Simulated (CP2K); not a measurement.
**C2H6BBr (BMe2Br): PM6**

Aim: the vertical singlet–triplet gap of C2H6BBr (BMe2Br) at PM6, from 2 runs. 

The results are computed with CP2K 2026.2.

2 further runs of the same task are left out: 1 that didn't finish, 1 set aside as unsound or not needed.

**1. The structure to begin with**

C2H6BBr has 10 atoms, charge 0, and is taken as a singlet. SMILES: `CB(C)Br`. The coordinates come from a GFN2-xTB relaxation.

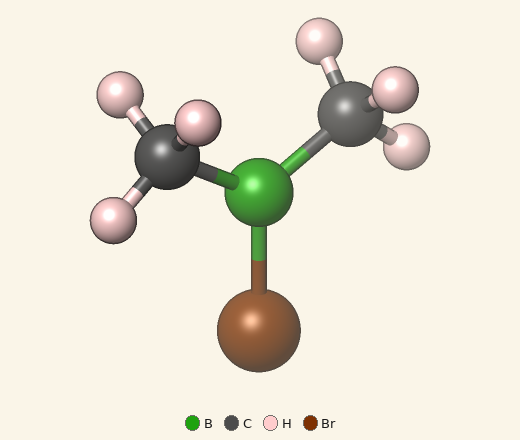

Viewed from a chosen angle; boron green, carbon dark grey, hydrogen pink, bromine brown.

**2. The energy at PM6**

The input, gas.inp:

```
&FORCE_EVAL
  METHOD QUICKSTEP
  &DFT
    &QS
      METHOD PM6
      EPS_DEFAULT 1.0E-10
      &SE
        &COULOMB
          CUTOFF [angstrom] 50
          RC_RANGE [angstrom] 0
        &END COULOMB
        &EXCHANGE
          CUTOFF [angstrom] 50
          RC_RANGE [angstrom] 0
        &END EXCHANGE
      &END SE
    &END QS
    &POISSON
      PERIODIC NONE
      POISSON_SOLVER ANALYTIC
    &END POISSON
    &SCF
      SCF_GUESS ATOMIC
      EPS_SCF 1.0E-07
      MAX_SCF 30
      &OT
        MINIMIZER CG
        PRECONDITIONER FULL_ALL
      &END OT
      &OUTER_SCF
        EPS_SCF 1.0E-07
        MAX_SCF 10
      &END OUTER_SCF
    &END SCF
    &PRINT
      &MOMENTS
        PERIODIC F
        REFERENCE COM
        MAX_MOMENT 1
      &END MOMENTS
      &MO_CUBES
        NLUMO 3
        NHOMO -1
        WRITE_CUBE F
      &END MO_CUBES
      &HIRSHFELD OFF
      &END HIRSHFELD
    &END PRINT
  &END DFT
  &SUBSYS
    &CELL
      ABC 11.9 11.6 9.8
      PERIODIC NONE
    &END CELL
    &COORD
      B     -0.283800    -0.486310     0.000340
      C      1.292620    -0.510530    -0.001710
      H      1.689420    -0.041560     0.899680
      H      1.696140     0.071760    -0.831220
      H      1.719870    -1.509730    -0.062970
      C     -1.079760     0.874880     0.008720
      H     -0.900230     1.428850    -0.914140
      H     -0.743720     1.531350     0.811670
      H     -2.157330     0.755000     0.108050
      Br    -1.233200    -2.113700    -0.018420
    &END COORD
    &TOPOLOGY
      &CENTER_COORDINATES
      &END CENTER_COORDINATES
    &END TOPOLOGY
  &END SUBSYS
&END FORCE_EVAL

&GLOBAL
  PROJECT_NAME gas
  RUN_TYPE ENERGY
  PRINT_LEVEL MEDIUM
&END GLOBAL
```

Run with:

```
$ OMP_NUM_THREADS=1 cp2k.psmp gas.inp > gas.out
```

The log of the run:

```text
CP2K| version string:                                       CP2K version 2026.2
[...]
 GLOBAL| Method name                                                        CP2K
[...]
 GLOBAL| Run type                                                         ENERGY
[...]
                             - Atoms:                                         10
[...]
                             - Spherical basis functions:                     27
[...]
 Number of electrons:                                                         24
[...]
     1 OT CG       0.15E+00    0.0     0.31302543       -17.5910490107 -1.76E+01
[...]
     9 OT CG       0.36E+00    0.0     0.00000005       -22.4684182327 -2.03E-12
  *** SCF run converged in     9 steps ***
  Core-core repulsion energy [eV]:                           1309.36969474041803
  Core Hamiltonian energy [eV]:                              -956.94272853399605
  Two-electron integral energy [eV]:                        -1927.64743877460387
  Electronic energy [eV]:                                   -1920.76644792129810
  Total energy [eV]:                                         -611.39675318088007
  Atomic reference energy [eV]:                               609.80368418765852
  Heat of formation [kcal/mol]:                               -36.73704662836868
[...]
 SE_DIPOLE| Moment [Debye]         -1.11178361      -1.91030303       0.00585412
 SE_DIPOLE| Derivative [a.u.]       0.00000000       0.00000000       0.00000000
 *** WARNING in qs_scf_post_se.F:140 :: Printing of MO cube files not ***
 *** implemented for Semi-Empirical method.                           ***
 ENERGY| Total FORCE_EVAL ( QS ) energy [hartree]            -22.468418232745279
[...]
```

Wall time 0.99 s (1 thread of Arm Neoverse N1, shared host); peak memory 0.14 GiB.

**3. The triplet, same level**

The input, mol.inp:

```
&GLOBAL
  PROJECT_NAME mol
  RUN_TYPE ENERGY
  PRINT_LEVEL MEDIUM
&END GLOBAL

&FORCE_EVAL
  METHOD Quickstep
  &DFT
    CHARGE 0
    MULTIPLICITY 3
    UKS T
    &QS
      METHOD PM6
      EPS_DEFAULT 1.0E-10
      &SE
        &COULOMB
          CUTOFF [angstrom] 50
          RC_RANGE [angstrom] 0
        &END COULOMB
        &EXCHANGE
          CUTOFF [angstrom] 50
          RC_RANGE [angstrom] 0
        &END EXCHANGE
      &END SE
    &END QS
    &POISSON
      PERIODIC NONE
      POISSON_SOLVER ANALYTIC
    &END POISSON
    &SCF
      SCF_GUESS ATOMIC
      EPS_SCF 1.0E-07
      MAX_SCF 150
      ADDED_MOS 4
      &DIAGONALIZATION
        ALGORITHM STANDARD
      &END DIAGONALIZATION
      &MIXING
        METHOD DIRECT_P_MIXING
        ALPHA 0.4
      &END MIXING
    &END SCF
    &PRINT
      &MOMENTS
        PERIODIC F
        REFERENCE COM
        MAX_MOMENT 1
      &END MOMENTS
      &MO ON
        ENERGIES T
        OCCUPATION_NUMBERS T
        NDIGITS 6
        &EACH
          QS_SCF 0
        &END EACH
        ADD_LAST NUMERIC
      &END MO
      &HIRSHFELD OFF
      &END HIRSHFELD
    &END PRINT
  &END DFT
  &SUBSYS
    &CELL
      ABC [angstrom] 11.9 11.6 9.8
      PERIODIC NONE
    &END CELL
    &COORD
      B     -0.283800    -0.486310     0.000340
      C      1.292620    -0.510530    -0.001710
      H      1.689420    -0.041560     0.899680
      H      1.696140     0.071760    -0.831220
      H      1.719870    -1.509730    -0.062970
      C     -1.079760     0.874880     0.008720
      H     -0.900230     1.428850    -0.914140
      H     -0.743720     1.531350     0.811670
      H     -2.157330     0.755000     0.108050
      Br    -1.233200    -2.113700    -0.018420
    &END COORD
    &TOPOLOGY
      &CENTER_COORDINATES
      &END CENTER_COORDINATES
    &END TOPOLOGY
  &END SUBSYS
&END FORCE_EVAL
```

Run with:

```
$ OMP_NUM_THREADS=1 cp2k.psmp mol.inp > mol.out
```

The log of the run:

```text
CP2K| version string:                                       CP2K version 2026.2
[...]
 GLOBAL| Method name                                                        CP2K
[...]
 GLOBAL| Run type                                                         ENERGY
[...]
                             - Atoms:                                         10
[...]
                             - Spherical basis functions:                     27
[...]
 Number of electrons:                                                         13
[...]
     1 P_Mix/Diag. 0.40E+00    0.0     0.57917710       -16.8366197320 -1.68E+01
[...]
    75 DIIS/Diag.  0.70E-07    0.0     0.00000010       -22.3413948689 -4.97E-14
  *** SCF run converged in    75 steps ***
  Core-core repulsion energy [eV]:                           1309.36969474041803
  Core Hamiltonian energy [eV]:                              -936.71144841492605
  Two-electron integral energy [eV]:                        -1961.19703598975366
  Electronic energy [eV]:                                   -1917.30996640980266
  Total energy [eV]:                                         -607.94027166938474
  Atomic reference energy [eV]:                               609.80368418765852
  Heat of formation [kcal/mol]:                                42.97131691282025
[...]
 SE_DIPOLE| Moment [Debye]          0.16936315       0.28961377       0.03769825
 SE_DIPOLE| Derivative [a.u.]       0.00000000       0.00000000       0.00000000
 ENERGY| Total FORCE_EVAL ( QS ) energy [hartree]            -22.341394868931225
[...]
```

Wall time 0.69 s (1 thread of Arm Neoverse N1, shared host); peak memory 0.14 GiB.

**4. Results**

At PM6:

| quantity | value |
| --- | --- |
| singlet: total energy | -22.46842 Eh |
| singlet: dipole moment | 2.21 D |
| singlet: heat of formation | -36.7 kcal/mol |
| triplet: total energy | -22.34139 Eh |
| triplet: dipole moment | 0.34 D |
| triplet: HOMO energy (highest over α and β) | -6.58 eV |
| triplet: LUMO energy (lowest over α and β) | -3.33 eV |
| triplet: heat of formation | 43.0 kcal/mol |
| vertical energy of the triplet above the singlet | 3.456 eV |

At this shape the triplet lies 3.46 eV (80 kcal/mol) above the singlet.
